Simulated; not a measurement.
**Cl2GaH: molecular dynamics**

Purpose: to follow the molecule's vibrations and see whether its bonds hold. The start is relaxed first. Runs: 150 steps of 0.5 fs at constant energy, with velocities drawn for 1000 K; 150 steps of 0.5 fs under a Langevin thermostat at 400 K.

All numbers below are computed with an electronic-structure code (RKS revPBE/def2-SVP).

## Step 1: The structure to begin with

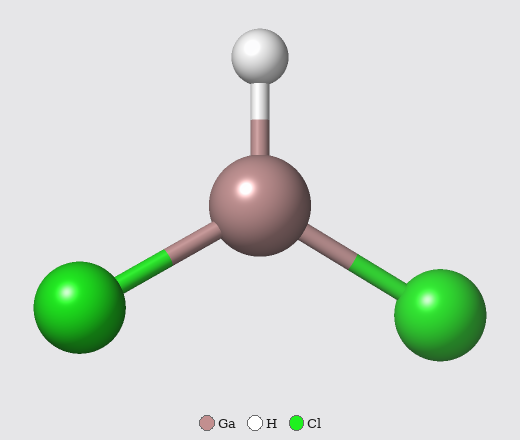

Start, viewed from a chosen angle; gallium pink, hydrogen white, chlorine green.

Structure file:

```xyz
4

Ga    0.0000    0.0000    0.0000
H     0.0000    0.0000    1.5700
Cl    1.9398    0.0000   -1.1200
Cl   -1.9398    0.0000   -1.1200
```

## Step 2: Relaxing the start

input.yaml reads:

```yaml
crystal:
  periodic: [false, false, false]
  atoms:
    - { symbol: Ga, position_ang: [0.0, 0.0, 0.0] }
    - { symbol: H, position_ang: [0.0, 0.0, 1.57] }
    - { symbol: Cl, position_ang: [1.9398, 0.0, -1.12] }
    - { symbol: Cl, position_ang: [-1.9398, 0.0, -1.12] }
basis:
  gaussian: { orbitals: def2-SVP }
hamiltonian:
  xc: revpbe
relax:
  f_tol: 0.02
  max_steps: 40
output:
  orbitals: {}
```

On the command line:

```bash
> dft run input.yaml --threads 1 --pin off --max-ram 2048MiB --backend cpu --events-out ev --progress --plain --runs-dir out
```

Log, cut to the lines that bear on the results:

```text
Warning: RAYON_NUM_THREADS=1 ignored (pool sized by the plan → 1); use --threads N
[...]
Functional definition: revPBE
[...]
803 factors; their error is unknown
[...]
mean field -77419.30645608 eV, -2845.1070355701 hartree, gradient 8.8e-6 eV, S^2 0.000000; 0 other end points of the search recorded, 0 dependent functions left out
[...]
reference -77419.30649822 eV, -2845.1070371188 hartree; 33, 33 occupied and 40, 40 virtual orbitals, 803 factors
relax step   1: F+E_penalty+E_count = -77419.30645608 eV  Δ(F+E_penalty+E_count) = +0.000e0 eV  max|allowed force component| = 9.117e-1 eV/Å  Δτ_max = 0.0000 Å  (24 SCF iters, accepted)
[...]
relax step   3: F+E_penalty+E_count = -77419.39469996 eV  Δ(F+E_penalty+E_count) = -3.177e-3 eV  max|allowed force component| = 2.356e-2 eV/Å  Δτ_max = 0.0174 Å  (25 SCF iters, accepted)
[...]
relax step   4: F+E_penalty+E_count = -77419.39473472 eV  Δ(F+E_penalty+E_count) = -3.476e-5 eV  max|allowed force component| = 5.810e-4 eV/Å  Δτ_max = 0.0015 Å  (19 SCF iters, accepted)
803 factors; their error is unknown
[...]
mean field -77419.39473472 eV, -2845.1102797506 hartree, gradient 1.9e-5 eV, S^2 0.000000; 1 other end points of the search recorded, 0 dependent functions left out
[...]
reference -77419.39477687 eV, -2845.1102812994 hartree; 33, 33 occupied and 40, 40 virtual orbitals, 803 factors
Total energy: -77419.39477687 eV, -2845.1102812994 hartree
Atom 0 at     0.000000     0.000000     0.018016 Å, force    -0.000000    -0.000000     0.000435 eV/Å
Atom 1 at    -0.000000    -0.000000     1.581092 Å, force    -0.000000     0.000000    -0.000581 eV/Å
Atom 2 at     1.833085    -0.000000    -1.134554 Å, force    -0.000343     0.000000     0.000073 eV/Å
Atom 3 at    -1.833085    -0.000000    -1.134554 Å, force     0.000343     0.000000     0.000073 eV/Å
Dipole moment:     0.000000    -0.000000     0.334064 e Å
```

Wall time 13 s (1 thread of Arm Neoverse N1, shared host); peak memory 0.12 GiB.

Step by step:

| step | energy from step 1 (eV) | largest force component (eV/Å) |
| --- | --- | --- |
| 1 | 0.0000 | 0.9117 |
| 2 | -0.0851 | 0.1883 |
| 3 | -0.0882 | 0.0236 |
| 4 | -0.0883 | 0.0006 |

Step 1 is the start.

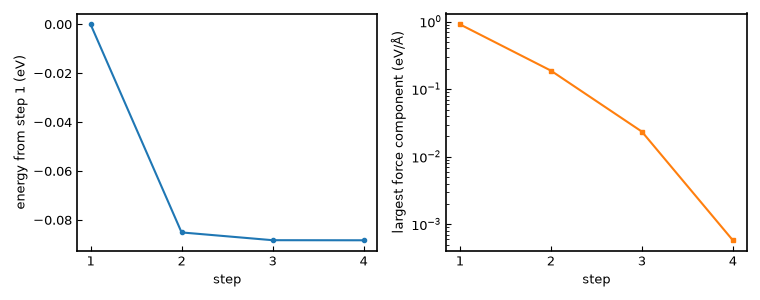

How energy and force went from step to step.

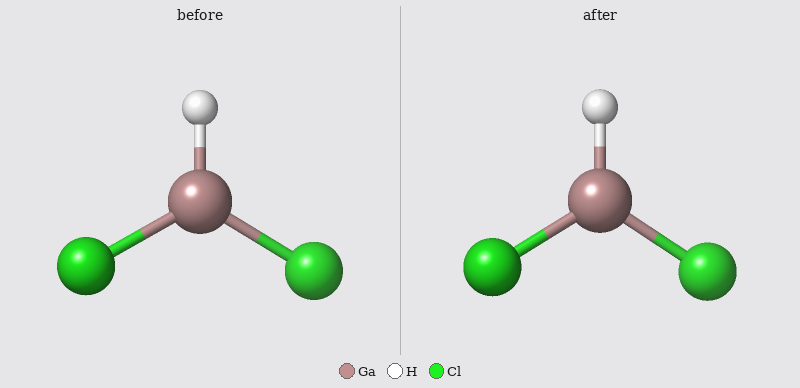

Before and after, at one scale.

After: Bond lengths: Ga1–H2 1.563 Å, Ga1–Cl3 2.165 Å, Ga1–Cl4 2.165 Å. Angles: H2–Ga1–Cl3 122.2°, H2–Ga1–Cl4 122.2°, Cl3–Ga1–Cl4 115.7°.

## Step 3: Run 1

150 steps of 0.5 fs at constant energy, with velocities drawn for 1000 K, from the relaxed start. H is given a mass of 2.014 u.

input.yaml reads:

```yaml
crystal:
  periodic: [false, false, false]
  atoms:
    - { symbol: Ga, position_ang: [0.0, 0.0, 0.018016] }
    - { symbol: H, position_ang: [0.0, 0.0, 1.581092] }
    - { symbol: Cl, position_ang: [1.833085, 0.0, -1.134554] }
    - { symbol: Cl, position_ang: [-1.833085, 0.0, -1.134554] }
basis:
  gaussian: { orbitals: def2-SVP }
hamiltonian:
  xc: revpbe
md:
  timestep: 0.5
  n_steps: 150
  ensemble: nve
  temperature: 1000.0
  initial_velocities: maxwell_boltzmann
  seed: 584107
  masses: [{ species: H, mass: 2.014 }]
```

On the command line:

```bash
> dft run input.yaml --threads 1 --pin off --max-ram 2048MiB --backend cpu --events-out ev --progress --plain --runs-dir out
```

Log, cut to the lines that bear on the results:

```text
Warning: RAYON_NUM_THREADS=1 ignored (pool sized by the plan → 1); use --threads N
[...]
[... 1 set-up line as earlier in the session ...]
[...]
803 factors; their error is unknown
[...]
mean field -77419.39473472 eV, -2845.1102797505 hartree, gradient 2.8e-5 eV, S^2 0.000000; 0 other end points of the search recorded, 0 dependent functions left out
[...]
reference -77419.39477687 eV, -2845.1102812994 hartree; 33, 33 occupied and 40, 40 virtual orbitals, 803 factors
md step     0: t =     0.00 fs  T =  1000.0 K  F+E_penalty+E_count = -77419.39473472 eV  E_kin = 0.258520 eV  conserved = -77419.13621473 eV  (24 SCF iters)
[...]
md step    19: t =     9.50 fs  T =   442.4 K  F+E_penalty+E_count = -77419.25009757 eV  E_kin = 0.114381 eV  conserved = -77419.13571701 eV  (24 SCF iters)
[...]
md step    38: t =    19.00 fs  T =    86.7 K  F+E_penalty+E_count = -77419.15783803 eV  E_kin = 0.022424 eV  conserved = -77419.13541393 eV  (18 SCF iters)
[...]
md step    57: t =    28.50 fs  T =   263.0 K  F+E_penalty+E_count = -77419.20367339 eV  E_kin = 0.067978 eV  conserved = -77419.13569512 eV  (25 SCF iters)
[...]
md step    74: t =    37.00 fs  T =   822.2 K  F+E_penalty+E_count = -77419.34867367 eV  E_kin = 0.212554 eV  conserved = -77419.13611926 eV  (25 SCF iters)
md step    75: t =    37.50 fs  T =   853.1 K  F+E_penalty+E_count = -77419.35671298 eV  E_kin = 0.220537 eV  conserved = -77419.13617605 eV  (25 SCF iters)
```

## Step 4: The output, continued: dynamics from the start

The log, continued, cut to the lines that bear on the results:

```text
md step    76: t =    38.00 fs  T =   864.3 K  F+E_penalty+E_count = -77419.35965774 eV  E_kin = 0.223441 eV  conserved = -77419.13621645 eV  (25 SCF iters)
[...]
md step    94: t =    47.00 fs  T =   828.5 K  F+E_penalty+E_count = -77419.35039868 eV  E_kin = 0.214179 eV  conserved = -77419.13621925 eV  (24 SCF iters)
[...]
md step   112: t =    56.00 fs  T =   137.5 K  F+E_penalty+E_count = -77419.17115790 eV  E_kin = 0.035543 eV  conserved = -77419.13561494 eV  (18 SCF iters)
[...]
md step   130: t =    65.00 fs  T =   255.3 K  F+E_penalty+E_count = -77419.20179980 eV  E_kin = 0.065991 eV  conserved = -77419.13580893 eV  (24 SCF iters)
[...]
md step   148: t =    74.00 fs  T =   708.4 K  F+E_penalty+E_count = -77419.31915186 eV  E_kin = 0.183142 eV  conserved = -77419.13600946 eV  (25 SCF iters)
[...]
md step   149: t =    74.50 fs  T =   659.7 K  F+E_penalty+E_count = -77419.30649426 eV  E_kin = 0.170553 eV  conserved = -77419.13594078 eV  (25 SCF iters)
[...]
md step   150: t =    75.00 fs  T =   604.6 K  F+E_penalty+E_count = -77419.29216659 eV  E_kin = 0.156291 eV  conserved = -77419.13587568 eV  (24 SCF iters)
Total energy: -77419.29220845 eV, -2845.1065119794 hartree
Atom 0 at    -0.008750     0.004154     0.050619 Å, force     0.506820    -0.153938     1.482246 eV/Å
Atom 1 at    -0.020677    -0.070982     1.706552 Å, force     0.036635     0.095855    -1.139781 eV/Å
Atom 2 at     1.759451    -0.001953    -1.180372 Å, force     0.308337     0.029289     0.030120 eV/Å
Atom 3 at    -1.741068    -0.002185    -1.159988 Å, force    -0.851792     0.028794    -0.372586 eV/Å
Dipole moment:    -0.029880     0.015403     0.335095 e Å
```

It took 6.2 min on 1 thread of Arm Neoverse N1, shared host; peak memory 0.12 GiB.

## Step 5: Frames and traces

The trajectory, every 11 steps (energies from step 0):

| time (fs) | T (K) | potential energy change (meV/atom) | total energy change (meV/atom) |
| --- | --- | --- | --- |
| 0.0 | 1000 | 0.0 | 0.00 |
| 5.5 | 402 | 38.8 | 0.14 |
| 11.0 | 602 | 25.8 | 0.09 |
| 16.5 | 400 | 38.8 | 0.08 |
| 22.0 | 462 | 34.8 | 0.04 |
| 27.5 | 375 | 40.5 | 0.11 |
| 33.0 | 286 | 46.3 | 0.14 |
| 38.5 | 854 | 9.4 | 0.00 |
| 44.0 | 381 | 40.2 | 0.17 |
| 49.5 | 808 | 12.5 | 0.03 |
| 55.0 | 140 | 55.7 | 0.15 |
| 60.5 | 556 | 28.7 | 0.05 |
| 66.0 | 112 | 57.5 | 0.17 |
| 71.5 | 727 | 17.6 | -0.01 |
| 75.0 | 605 | 25.6 | 0.08 |

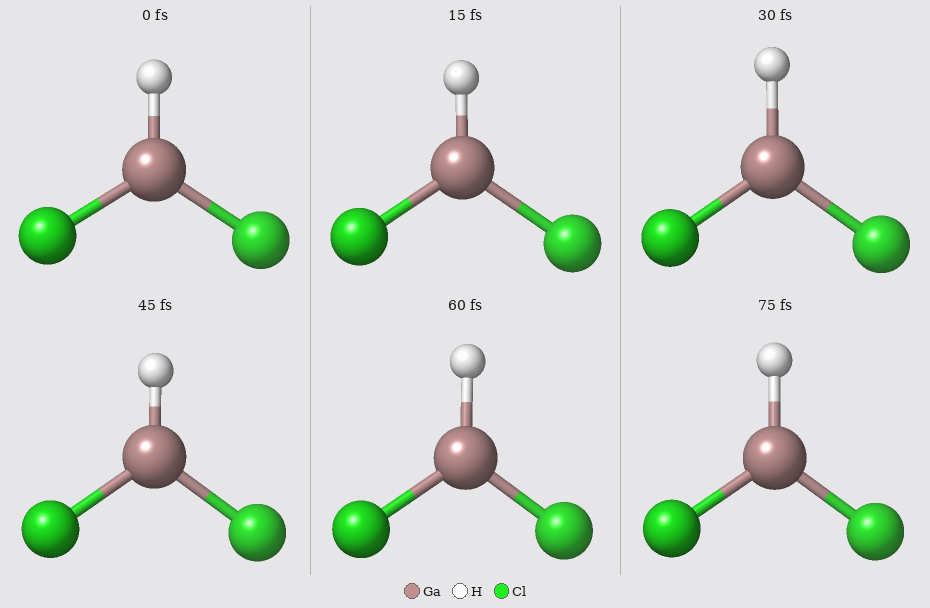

Six frames of the run, seen from a chosen angle. Sticks join atoms within a bonding distance in each frame.

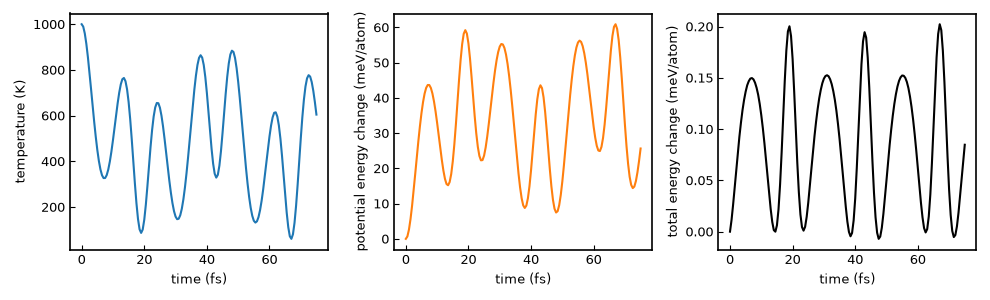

Traces against time; each panel has its own scale.

## Step 6: Snapshots as a file

Extended XYZ, with forces in eV/Å:

```xyz
4
time_fs=9.5 T=442 dE=0.1446
Ga    0.020   -0.003    0.037   -0.841    0.082    1.048
H     0.046    0.035    1.735   -0.072   -0.052   -1.469
Cl    1.813    0.001   -1.144    0.247   -0.015   -0.107
Cl   -1.855    0.001   -1.173    0.665   -0.015    0.528
4
time_fs=19.0 T=87 dE=0.2369
Ga    0.031   -0.004    0.063   -1.195    0.005   -3.172
H     0.064    0.054    1.492   -0.043    0.054    2.500
Cl    1.798    0.003   -1.155    0.233   -0.030   -0.116
Cl   -1.862    0.003   -1.198    1.005   -0.030    0.788
4
time_fs=28.0 T=316 dE=0.1772
Ga    0.027   -0.005    0.066   -1.009    0.174    0.650
H     0.058    0.076    1.754   -0.084   -0.111   -1.414
Cl    1.790    0.003   -1.168    0.222   -0.031   -0.013
Cl   -1.847    0.003   -1.205    0.871   -0.032    0.777
4
time_fs=37.5 T=853 dE=0.0380
Ga    0.012   -0.004    0.071   -0.450    0.108   -0.485
H     0.020    0.061    1.644   -0.023   -0.051   -0.196
Cl    1.785    0.003   -1.182    0.011   -0.028    0.169
Cl   -1.810    0.003   -1.194    0.462   -0.029    0.512
4
time_fs=47.0 T=828 dE=0.0443
Ga   -0.009   -0.002    0.067    0.439    0.035   -1.027
H    -0.029    0.027    1.578    0.035   -0.007    0.778
Cl    1.782    0.002   -1.192   -0.131   -0.014    0.309
Cl   -1.763    0.001   -1.172   -0.343   -0.014   -0.060
4
time_fs=56.0 T=137 dE=0.2236
Ga   -0.023    0.000    0.052    1.251   -0.010    2.008
H    -0.061   -0.005    1.771    0.105    0.007   -1.650
Cl    1.775    0.000   -1.195   -0.073    0.001    0.327
Cl   -1.726    0.000   -1.152   -1.283    0.002   -0.685
4
time_fs=65.5 T=176 dE=0.2136
Ga   -0.024    0.002    0.055    1.403   -0.010   -1.574
H    -0.055   -0.037    1.496    0.051   -0.027    2.203
Cl    1.767   -0.001   -1.191    0.001    0.019    0.236
Cl   -1.716   -0.001   -1.146   -1.455    0.018   -0.865
4
time_fs=75.0 T=605 dE=0.1026
Ga   -0.009    0.004    0.051    0.507   -0.154    1.482
H    -0.021   -0.071    1.707    0.037    0.096   -1.140
Cl    1.760   -0.002   -1.180    0.308    0.029    0.030
Cl   -1.741   -0.002   -1.160   -0.852    0.029   -0.373
```

Reading of run 1. The temperature starts at 1000 K and averages 497 K in the second half, where it ranges from 61 to 884 K. About half is expected from a start at a minimum: kinetic energy passes into potential energy until both shares match. The total energy strays from its start by at most 0.20 meV/atom, 0.6 % of the mean kinetic energy, which is good for a step of 0.5 fs. The bonds all hold.

## Step 7: Run 2

150 steps of 0.5 fs under a Langevin thermostat at 400 K, from the relaxed start.

Edit input.yaml of step 3 so:

```diff
@@ -14,6 +14,6 @@
   n_steps: 150
-  ensemble: nve
-  temperature: 1000.0
+  ensemble: nvt_langevin
+  temperature: 400.0
   initial_velocities: maxwell_boltzmann
-  seed: 584107
-  masses: [{ species: H, mass: 2.014 }]
+  seed: 597051
+  friction: 0.05
```

On the command line:

```bash
> dft run input.yaml --threads 1 --pin off --max-ram 2048MiB --backend cpu --events-out ev --progress --plain --runs-dir out
```

Log, cut to the lines that bear on the results:

```text
Warning: RAYON_NUM_THREADS=1 ignored (pool sized by the plan → 1); use --threads N
[...]
[... 1 set-up line as earlier in the session ...]
[...]
803 factors; their error is unknown
[...]
mean field -77419.39473472 eV, -2845.1102797505 hartree, gradient 2.8e-5 eV, S^2 0.000000; 0 other end points of the search recorded, 0 dependent functions left out
[...]
reference -77419.39477687 eV, -2845.1102812994 hartree; 33, 33 occupied and 40, 40 virtual orbitals, 803 factors
md step     0: t =     0.00 fs  T =   300.0 K  F+E_penalty+E_count = -77419.39473472 eV  E_kin = 0.155112 eV  (24 SCF iters)
[...]
md step    19: t =     9.50 fs  T =   228.7 K  F+E_penalty+E_count = -77419.36911266 eV  E_kin = 0.118267 eV  (18 SCF iters)
[...]
md step    38: t =    19.00 fs  T =   300.5 K  F+E_penalty+E_count = -77419.33291568 eV  E_kin = 0.155359 eV  (25 SCF iters)
[...]
md step    57: t =    28.50 fs  T =   491.4 K  F+E_penalty+E_count = -77419.31176696 eV  E_kin = 0.254076 eV  (18 SCF iters)
[...]
md step    74: t =    37.00 fs  T =   238.7 K  F+E_penalty+E_count = -77419.29462140 eV  E_kin = 0.123409 eV  (25 SCF iters)
md step    75: t =    37.50 fs  T =   264.9 K  F+E_penalty+E_count = -77419.30323813 eV  E_kin = 0.136974 eV  (25 SCF iters)
```

## Step 8: The output, continued: dynamics from the start

Output, continued, cut to the lines that bear on the results:

```text
md step    76: t =    38.00 fs  T =   278.7 K  F+E_penalty+E_count = -77419.31257562 eV  E_kin = 0.144103 eV  (25 SCF iters)
[...]
md step    94: t =    47.00 fs  T =   465.2 K  F+E_penalty+E_count = -77419.34027176 eV  E_kin = 0.240528 eV  (25 SCF iters)
[...]
md step   112: t =    56.00 fs  T =   308.9 K  F+E_penalty+E_count = -77419.34485966 eV  E_kin = 0.159736 eV  (25 SCF iters)
[...]
md step   130: t =    65.00 fs  T =   404.2 K  F+E_penalty+E_count = -77419.32888452 eV  E_kin = 0.209013 eV  (24 SCF iters)
[...]
md step   148: t =    74.00 fs  T =   383.9 K  F+E_penalty+E_count = -77419.33480336 eV  E_kin = 0.198467 eV  (25 SCF iters)
[...]
md step   149: t =    74.50 fs  T =   449.6 K  F+E_penalty+E_count = -77419.33599881 eV  E_kin = 0.232479 eV  (26 SCF iters)
[...]
md step   150: t =    75.00 fs  T =   420.7 K  F+E_penalty+E_count = -77419.33751508 eV  E_kin = 0.217519 eV  (24 SCF iters)
Total energy: -77419.33755722 eV, -2845.1081785161 hartree
Atom 0 at     0.053382     0.077061    -0.143849 Å, force    -0.480248    -0.498873     0.600294 eV/Å
Atom 1 at    -0.117950    -0.024803     1.434119 Å, force     0.148479     0.239110    -0.317443 eV/Å
Atom 2 at     1.922749    -0.097493    -1.168290 Å, force     0.338609     0.118465    -0.181800 eV/Å
Atom 3 at    -1.738520    -0.145712    -1.342494 Å, force    -0.006840     0.141298    -0.101050 eV/Å
Dipole moment:     0.038772     0.118007     0.298822 e Å
```

Run time: 6.2 min. Hardware: 1 thread of Arm Neoverse N1, shared host; peak memory 0.12 GiB.

## Step 9: Frames and traces

One step in 6; energies are changes from step 0:

| time (fs) | T (K) | potential energy change (meV/atom) |
| --- | --- | --- |
| 0.0 | 300 | 0.0 |
| 3.0 | 374 | 2.4 |
| 6.0 | 262 | 4.6 |
| 9.0 | 235 | 6.1 |
| 12.0 | 254 | 7.6 |
| 15.0 | 506 | 11.6 |
| 18.0 | 334 | 17.4 |
| 21.0 | 457 | 10.4 |
| 24.0 | 406 | 11.7 |
| 27.0 | 427 | 18.9 |
| 30.0 | 395 | 20.6 |
| 33.0 | 531 | 17.4 |
| 36.0 | 349 | 29.8 |
| 39.0 | 234 | 16.7 |
| 42.0 | 233 | 20.0 |
| 45.0 | 356 | 19.9 |
| 48.0 | 422 | 11.5 |
| 51.0 | 381 | 14.4 |
| 54.0 | 340 | 12.7 |
| 57.0 | 295 | 14.2 |
| 60.0 | 352 | 14.6 |
| 63.0 | 370 | 14.2 |
| 66.0 | 328 | 18.2 |
| 69.0 | 329 | 17.4 |
| 72.0 | 439 | 15.2 |
| 75.0 | 421 | 14.3 |

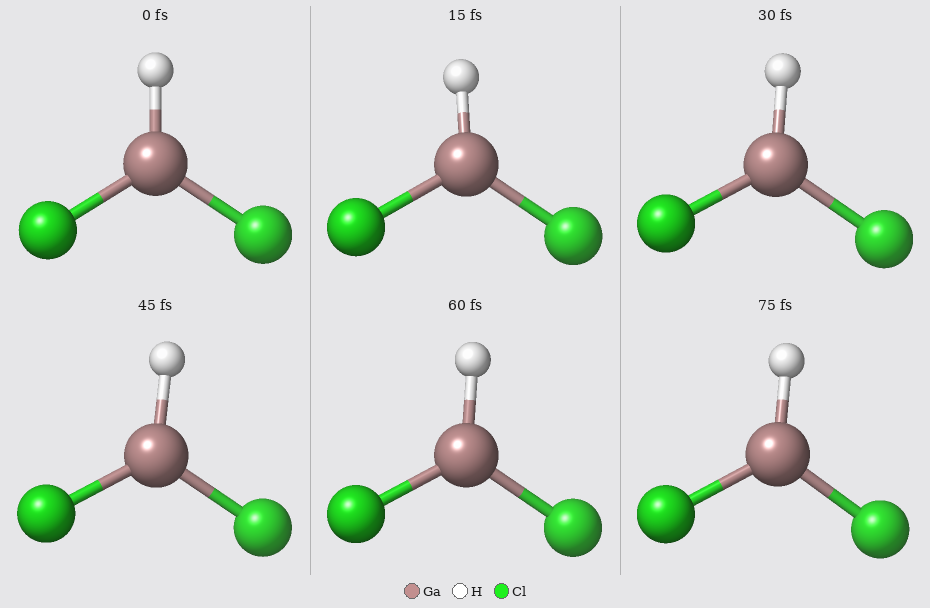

The system at six times, viewed from a chosen angle. Sticks join atoms within a bonding distance in each frame.

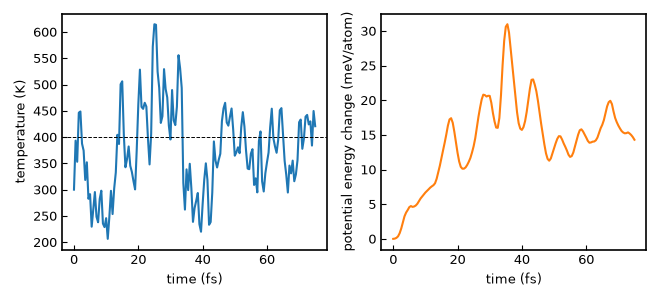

Traces against time; each panel has its own scale. The dashed line is the set temperature.

## Step 10: Snapshots as a file

Positions (Å) and forces (eV/Å):

```xyz
4
time_fs=9.5 T=229 dE=0.0256
Ga    0.001    0.008   -0.008    0.145   -0.405    0.163
H     0.028   -0.266    1.544   -0.047    0.184   -0.133
Cl    1.866    0.029   -1.121   -0.101    0.111   -0.004
Cl   -1.837   -0.016   -1.149    0.003    0.110   -0.026
4
time_fs=19.0 T=300 dE=0.0618
Ga    0.008   -0.003   -0.025    0.104   -0.310   -0.923
H    -0.050   -0.333    1.449   -0.001    0.025    0.868
Cl    1.905    0.029   -1.100   -0.222    0.137    0.067
Cl   -1.820   -0.044   -1.199    0.118    0.148   -0.012
4
time_fs=28.0 T=529 dE=0.0832
Ga    0.041   -0.018   -0.043   -0.843   -0.556    0.653
H    -0.129   -0.297    1.558    0.197    0.303   -0.797
Cl    1.928    0.024   -1.076    0.097    0.114   -0.083
Cl   -1.820   -0.102   -1.239    0.549    0.140    0.227
4
time_fs=37.5 T=265 dE=0.0915
Ga    0.064   -0.012   -0.068   -1.011   -0.353   -0.768
H    -0.112   -0.226    1.415    0.026    0.061    0.932
Cl    1.933    0.018   -1.078    0.457    0.129   -0.318
Cl   -1.801   -0.168   -1.249    0.528    0.163    0.154
4
time_fs=47.0 T=465 dE=0.0545
Ga    0.075    0.013   -0.089   -0.917   -0.309    0.678
H    -0.135   -0.042    1.498    0.237    0.136   -0.448
Cl    1.951    0.003   -1.102    0.349    0.071   -0.235
Cl   -1.781   -0.193   -1.237    0.331    0.102    0.005
4
time_fs=56.0 T=309 dE=0.0499
Ga    0.091    0.049   -0.117   -1.183   -0.234    0.436
H    -0.037    0.110    1.460    0.082    0.081   -0.251
Cl    1.955   -0.012   -1.128    0.526    0.034   -0.385
Cl   -1.788   -0.201   -1.263    0.575    0.119    0.200
4
time_fs=65.5 T=355 dE=0.0686
Ga    0.082    0.068   -0.140   -1.000   -0.446   -0.200
H    -0.018    0.001    1.389    0.004    0.183    0.474
Cl    1.933   -0.061   -1.163    0.585    0.088   -0.414
Cl   -1.772   -0.185   -1.301    0.411    0.175    0.139
4
time_fs=75.0 T=421 dE=0.0572
Ga    0.053    0.077   -0.144   -0.480   -0.499    0.600
H    -0.118   -0.025    1.434    0.148    0.239   -0.317
Cl    1.923   -0.098   -1.168    0.339    0.118   -0.182
Cl   -1.738   -0.146   -1.343   -0.007    0.141   -0.101
```

Reading of run 2. Against a set 400 K the second half averages 368 K with a spread of 60 K. The bonding pattern survives the run.

## Step 11: Results

| quantity | value |
| --- | --- |
| relaxation of the start | 3 moves, 0.088 eV lower |
| run 1: length | 150 steps of 0.5 fs |
| run 1: temperature, first and last step | 1000 and 605 K |
| run 1: temperature, second half | mean 497 K, from 61 to 884 K |
| run 1: potential energy, second half | +33 meV/atom from this run's first step |
| run 1: largest change of the total energy | 0.20 meV/atom |
| run 1: bonds formed or broken | 0 |
| run 2: length | 150 steps of 0.5 fs |
| run 2: temperature, first and last step | 300 and 421 K |
| run 2: temperature, second half | mean 368 K, from 220 to 465 K |
| run 2: potential energy, second half | +16 meV/atom from this run's first step |
| run 2: bonds formed or broken | 0 |

Mean temperatures of the second halves: 497 K, 368 K. No bond formed or broke in any run. A run of 75 fs with 4 atoms shows the motion but fixes no equilibrium value. The nuclei move classically, without zero-point motion, which matters most for hydrogen.
